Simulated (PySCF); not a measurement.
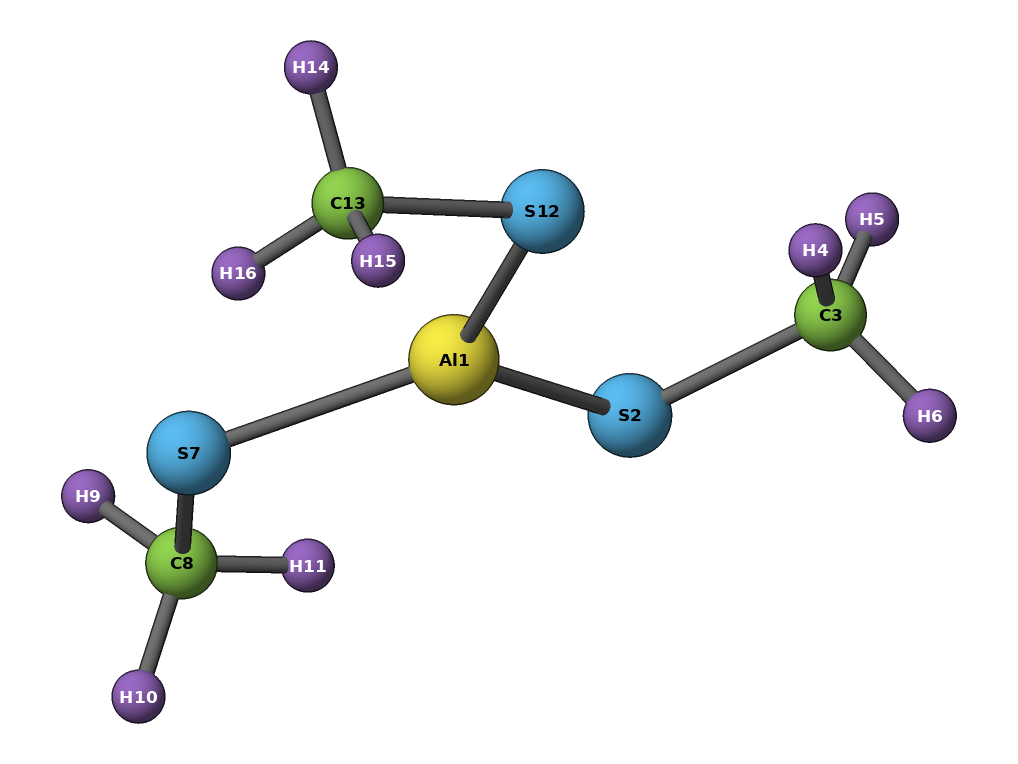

The questions are on Mulliken charges. The computed structure is the end point of a PBE0-D3(BJ)/def2-SVP optimisation. No frequency run is at hand to confirm it as a minimum. Properties computed with PBE0/pcSseg-1 (pcSseg-2 on Al), gas phase (PySCF 2.14.0).

Question: Which atom carries the highest charge (most positive or least negative)?

Answer: Al1 (0.67 e).

Question: And the lowest?

Answer: C3, C8, C13 (−0.40 e).

Give the Mulliken charges atom by atom.

```json
{"atom": "Al1", "value (e)": "0.67"}
{"atom": "S2", "value (e)": "−0.32"}
{"atom": "C3", "value (e)": "−0.40"}
{"atom": "H4", "value (e)": "0.17"}
{"atom": "H5", "value (e)": "0.16"}
{"atom": "H6", "value (e)": "0.16"}
{"atom": "S7", "value (e)": "−0.32"}
{"atom": "C8", "value (e)": "−0.40"}
{"atom": "H9", "value (e)": "0.16"}
{"atom": "H10", "value (e)": "0.16"}
{"atom": "H11", "value (e)": "0.17"}
{"atom": "S12", "value (e)": "−0.32"}
{"atom": "C13", "value (e)": "−0.40"}
{"atom": "H14", "value (e)": "0.16"}
{"atom": "H15", "value (e)": "0.16"}
{"atom": "H16", "value (e)": "0.17"}
```

Mulliken values depend strongly on the basis set and can even reverse the polarity of a bond.

Cost: the PBE0/pcSseg-1 Al:pcSseg-2 NMR shielding run behind this (16 atoms in its input) took 43 s of wall time on one thread of Arm Neoverse V1, with a peak memory of 1.1 GiB. The host was shared with other jobs, which can slow a run.
